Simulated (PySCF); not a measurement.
## NMR shielding calculation of C5H3F3

System: C5H3F3.
Method: GIAO PBE0/pcSseg-1 NMR shielding, non-relativistic, gas phase (PySCF 2.14.0).

The geometry comes from this level: GFN2-xTB. It belongs to a series of runs on one base structure; here: PBE0/pcSseg-1; damp 0.1. Figures and captions count atoms from 1; the log counts them from 0 in places.

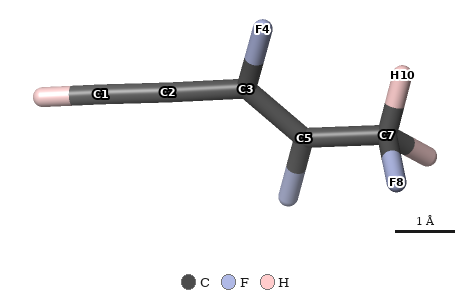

**Figure 1.** The structure (stick view, seen at a tilt; atoms are numbered from 1 in the order of the input). Bond lengths as drawn: C–C 1.20 to 1.50 Å, C–F 1.35 to 1.38 Å and C–H 1.05 to 1.09 Å.

### Input file
```
{"job": {"kind": "nmr", "xc": "PBE0", "basis": "pcSseg-1", "pop": true, "scf": {"damp": 0.1}}, "charge": 0, "multiplicity": 1}
C      3.057181    -0.144509    -0.114053
C      1.873397    -0.200812     0.079269
C      0.490276    -0.280048     0.341621
F      0.142077    -0.883851     1.493929
C     -0.480697     0.175122    -0.461632
F     -0.140199     0.755959    -1.626863
C     -1.949862     0.107305    -0.186707
F     -2.389395     1.262290     0.419758
H      4.087908    -0.085657    -0.302668
H     -2.179771    -0.715860     0.496576
H     -2.505493     0.012732    -1.125273
```

The first line tells a small driver script what to run in PySCF; the rest is the geometry in Å.

Run on 1 CPU thread, shared host.

Launch command:
```bash
OMP_NUM_THREADS=1 python <driver script> task.json out
```

### Output
```
damping 0.10 in the first 6 cycles
final grid: 106968 points
cycle   1  E = -491.0850834583  dE =  1.258e+00  |g| = 7.652e-01  |ddm| = 3.212e+00
cycle   2  E = -491.0232918825  dE =  6.179e-02  |g| = 9.842e-01  |ddm| = 1.373e+00
cycle   3  E = -490.8780438490  dE =  1.452e-01  |g| = 1.311e+00  |ddm| = 1.620e+00
cycle   4  E = -490.3685464734  dE =  5.095e-01  |g| = 2.039e+00  |ddm| = 2.432e+00
cycle   5  E = -489.2785121002  dE =  1.090e+00  |g| = 2.931e+00  |ddm| = 3.567e+00
cycle   6  E = -480.3934812136  dE =  8.885e+00  |g| = 6.304e+00  |ddm| = 7.777e+00
cycle   7  E = -433.7521828249  dE =  4.664e+01  |g| = 1.072e+01  |ddm| = 1.320e+02
cycle   8  E = -476.2691404812  dE = -4.252e+01  |g| = 4.977e+00  |ddm| = 1.330e+02
cycle   9  E = -447.5031228655  dE =  2.877e+01  |g| = 8.369e+00  |ddm| = 4.599e+01
cycle  10  E = -489.5967429067  dE = -4.209e+01  |g| = 2.471e+00  |ddm| = 4.307e+01
cycle  11  E = -490.9559040683  dE = -1.359e+00  |g| = 9.908e-01  |ddm| = 1.992e+00
cycle  12  E = -491.1238138277  dE = -1.679e-01  |g| = 5.823e-01  |ddm| = 1.080e+00
cycle  13  E = -491.1772708309  dE = -5.346e-02  |g| = 1.773e-01  |ddm| = 4.455e-01
cycle  14  E = -491.1832972738  dE = -6.026e-03  |g| = 8.648e-02  |ddm| = 1.779e-01
cycle  15  E = -491.1847219073  dE = -1.425e-03  |g| = 3.990e-02  |ddm| = 9.055e-02
cycle  16  E = -491.1851344787  dE = -4.126e-04  |g| = 5.774e-03  |ddm| = 3.145e-02
cycle  17  E = -491.1851409217  dE = -6.443e-06  |g| = 3.188e-03  |ddm| = 6.370e-03
cycle  18  E = -491.1851424370  dE = -1.515e-06  |g| = 6.111e-04  |ddm| = 3.052e-03
cycle  19  E = -491.1851424602  dE = -2.319e-08  |g| = 6.140e-04  |ddm| = 8.792e-04
cycle  20  E = -491.1851425236  dE = -6.341e-08  |g| = 6.264e-05  |ddm| = 4.547e-04
cycle  21  E = -491.1851425243  dE = -7.509e-10  |g| = 4.339e-05  |ddm| = 1.296e-04
cycle  22  E = -491.1851425248  dE = -5.010e-10  |g| = 7.476e-06  |ddm| = 3.872e-05
converged SCF energy = -491.1851425248

GIAO shielding tensors (ppm)
atom      isotropic    diamagn.    paramagn.     s11        s22        s33       span
  0 C       83.141     257.626    -174.486     21.820     41.329    186.273    164.453
  1 C      112.008     252.479    -140.471     13.849     20.390    301.785    287.936
  2 C       40.610     248.928    -208.318    -29.502     63.490     87.842    117.345
  3 F      325.283     473.727    -148.444    289.240    327.790    358.820     69.580
  4 C       16.546     250.738    -234.192    -68.930     38.427     80.142    149.071
  5 F      315.413     473.514    -158.101    252.238    318.009    375.992    123.754
  6 C      107.456     241.341    -133.885     77.919     88.961    155.490     77.571
  7 F      409.471     469.910     -60.440    363.805    404.552    460.055     96.251
  8 H       28.110      33.097      -4.987     24.674     24.854     34.804     10.130
  9 H       25.931      27.606      -1.675     22.688     25.994     29.112      6.424
 10 H       26.411      26.766      -0.355     22.701     26.345     30.188      7.488
```

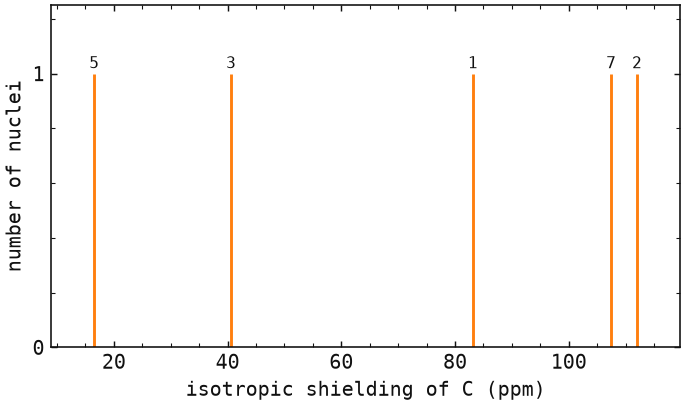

**Figure 2.** Isotropic shieldings of the carbon nuclei in this fixed geometry, labelled by atom number; shielding grows to the right, so chemical shift grows to the left. The least shielded is C5 (16.5 ppm), the most shielded C2 (112.0 ppm).

### Results in brief

```tsv
quantity	value
outcome	converged
total energy	−491.185143 hartree
HOMO	−7.46 eV
LUMO	−1.55 eV
dipole moment	1.88 D
isotropic shielding, C	16.5 to 112.0 ppm
isotropic shielding, F	315.4 to 409.5 ppm
isotropic shielding, H	25.9 to 28.1 ppm
wall time	16 s
peak memory	0.69 GiB
```

### Notes

Settings chosen away from the usual ones: PBE0/pcSseg-1; damp 0.1.

Hardware: one thread of Arm Neoverse V2. The machine was shared with other jobs.
